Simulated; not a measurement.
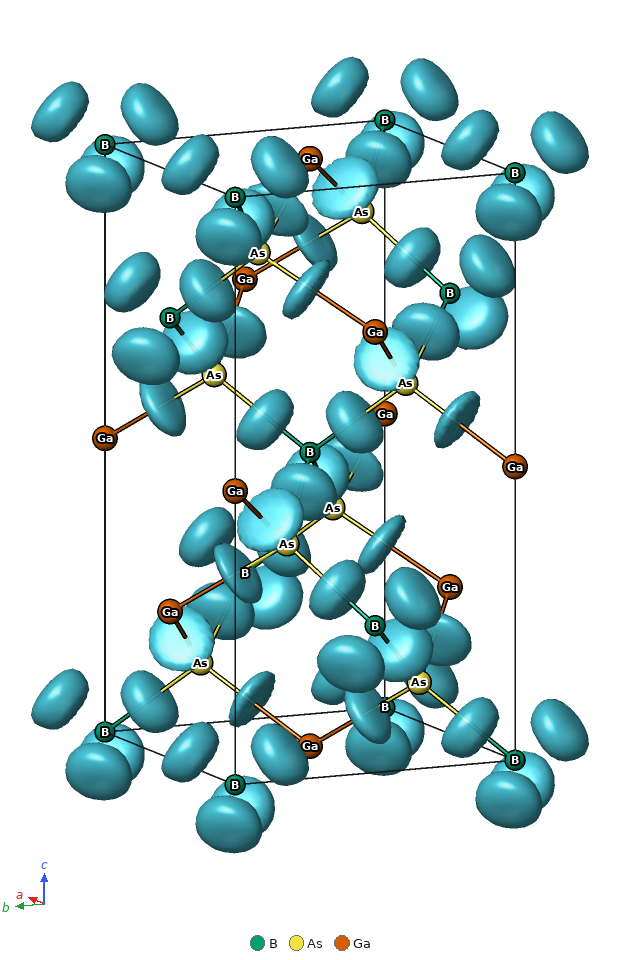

The picture shows: GaBAs2. Isosurface of the ELF at 0.75 (cyan), seen at an oblique angle. Core shells and regions of very low density are left out. Sticks mark near contacts.

Space group I-42d; started from the ordered alloy on zincblende lattice prototype, which need not be the ambient phase.

Computed with an electronic-structure code, DFT, PBE0, plane waves, PAW.

In a PAW calculation such maps are meaningful between the atoms, not at the nuclei.

Q: Identify the bonds, lone pairs and shells in this picture.

A: The surface consists of 16 regions between bonded As–B atoms (shared pairs) and 16 regions between bonded As–Ga atoms (shared pairs), counted in one cell of 16 atoms. Any copies at cell faces, edges or corners count once.

Values along some short contacts:
B–As (2.11 Å): the ELF peaks at about 0.90 between the atoms (a shared electron pair). Ga–As (2.43 Å): the ELF peaks at about 0.85 between the atoms, as expected for a shared electron pair.

The PBE0 single point behind this (8 atoms in its input) took 3.4 min on 4 threads of AMD EPYC 7R43 (Zen 3), with a peak memory of 2.8 GiB. The host was shared, so the time is rough. The program was a development build.
